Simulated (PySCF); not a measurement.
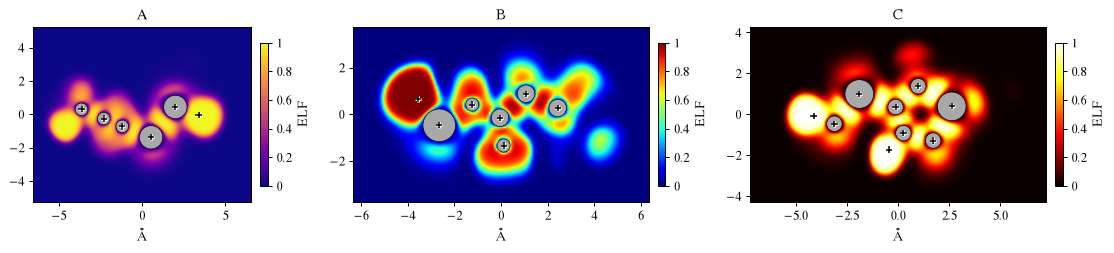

The electron localisation function of 3 systems, each on a plane through atoms (crosses mark nuclei in the plane; grey discs cover the cores).

Level of theory: PySCF, PBE0/pcSseg-1, SCF density, gas phase, non-relativistic.

System 1: C$_{5}$H$_{8}$F$_{2}$O$_{2}$Si (SMILES C=C(CC(=O)O[SiH3])C(F)F), the plane of atoms O6, Si7 and H17. Geometry: GFN2-xTB.

```xyz
18

C    -2.1595   -1.5342    0.3614
C    -1.5743   -0.4458   -0.1083
C    -0.3957   -0.4578   -1.0360
C     0.8659    0.0917   -0.3955
O     0.9184    0.6366    0.6749
O     1.9256   -0.0855   -1.1601
Si    3.4484    0.4450   -0.7211
C    -2.0444    0.9368    0.2721
F    -3.2360    0.9161    0.9111
F    -2.2312    1.7013   -0.8406
H    -3.0059   -1.4790    1.0232
H    -1.8139   -2.5176    0.0939
H    -0.1889   -1.4701   -1.3858
H    -0.5991    0.1652   -1.9132
H     3.4001    1.8866   -0.5174
H     3.8567   -0.2721    0.4802
H     4.1428    0.0304   -1.9302
H    -1.3178    1.4588    0.9151
```

System 2: C$_{7}$H$_{13}$FSi$_{2}$, the plane of atoms Si7, C8 and H21. Geometry: GFN2-xTB.

```xyz
23

C    -4.1534    1.2383    0.2625
C    -2.8882    0.9022    0.4617
Si   -1.7905    0.0688   -0.8138
C    -0.9886   -1.5426   -0.1728
C     0.4360   -1.1646    0.1038
C     0.9022    0.0296   -0.2478
Si    2.6472    0.6814    0.0446
C     3.7181   -0.6584    0.8558
C    -0.0751    0.9455   -0.9366
F    -0.0648    2.2053   -0.3380
H    -4.7501    1.7241    1.0192
H    -4.6499    1.0421   -0.6735
H    -2.4383    1.1321    1.4211
H    -2.4243   -0.0822   -2.1288
H    -1.0149   -2.3417   -0.9162
H    -1.4495   -1.9514    0.7280
H     1.0656   -1.8969    0.5895
H     3.2243    1.0397   -1.2622
H     2.5953    1.8663    0.9072
H     3.3290   -0.9494    1.8270
H     4.7291   -0.2931    1.0051
H     3.7816   -1.5508    0.2403
H     0.2544    1.1288   -1.9663
```

System 3: C$_{6}$H$_{14}$Si$_{3}$, the plane of atoms Si4, Si6 and C7. Geometry: GFN2-xTB.

```yaml
atoms:
  - { symbol: C, position_ang: [-2.0174, -2.0844, -0.6240] }
  - { symbol: C, position_ang: [-2.5400, -0.8927, -0.3882] }
  - { symbol: C, position_ang: [-1.8544, 0.3939, -0.6514] }
  - { symbol: Si, position_ang: [-1.0579, 1.0807, 0.9653] }
  - { symbol: Si, position_ang: [-0.1746, 3.1715, 0.4793] }
  - { symbol: Si, position_ang: [0.4046, -0.5404, 1.7791] }
  - { symbol: C, position_ang: [1.7026, -0.8293, 0.4985] }
  - { symbol: C, position_ang: [2.5239, -0.9970, -0.3678] }
  - { symbol: C, position_ang: [3.5158, -1.1982, -1.4015] }
  - { symbol: H, position_ang: [-2.5402, -2.9957, -0.3890] }
  - { symbol: H, position_ang: [-1.0416, -2.1922, -1.0699] }
  - { symbol: H, position_ang: [-3.5183, -0.8125, 0.0692] }
  - { symbol: H, position_ang: [-2.5629, 1.1228, -1.0466] }
  - { symbol: H, position_ang: [-1.0672, 0.2543, -1.3935] }
  - { symbol: H, position_ang: [-2.1953, 1.2223, 1.9078] }
  - { symbol: H, position_ang: [0.4046, 3.7804, 1.6795] }
  - { symbol: H, position_ang: [0.9047, 3.0846, -0.5093] }
  - { symbol: H, position_ang: [-1.1330, 4.1462, -0.0537] }
  - { symbol: H, position_ang: [1.1064, -0.0821, 2.9903] }
  - { symbol: H, position_ang: [-0.1781, -1.8548, 2.0834] }
  - { symbol: H, position_ang: [3.8326, -0.2363, -1.8055] }
  - { symbol: H, position_ang: [4.3843, -1.7146, -0.9923] }
  - { symbol: H, position_ang: [3.0970, -1.7996, -2.2087] }
```

> Which map belongs to which system?

Panel A is system 3, C$_{6}$H$_{14}$Si$_{3}$: the plane holds Si, C and H. C–C (1.21 Å): the ELF peaks at about 0.85 between the atoms: a multiple bond. Panel B is system 1, C$_{5}$H$_{8}$F$_{2}$O$_{2}$Si: the plane holds C, O, Si and H. C–O (1.20 Å): the ELF peaks at about 0.85 between the atoms (a short, multiple covalent bond). Panel C is system 2, C$_{7}$H$_{13}$FSi$_{2}$: the plane holds Si, C and H. C–C (1.33 Å): the ELF peaks at about 0.90 between the atoms: a short, multiple covalent bond.

Cost: 3 timed runs behind this (PBE0/pcSseg-1 NMR shielding; inputs of 18 to 23 atoms) took 1.7 to 2.5 min of wall time each, on one thread of Arm Neoverse N1. The hosts were shared with other jobs, which can slow a run.
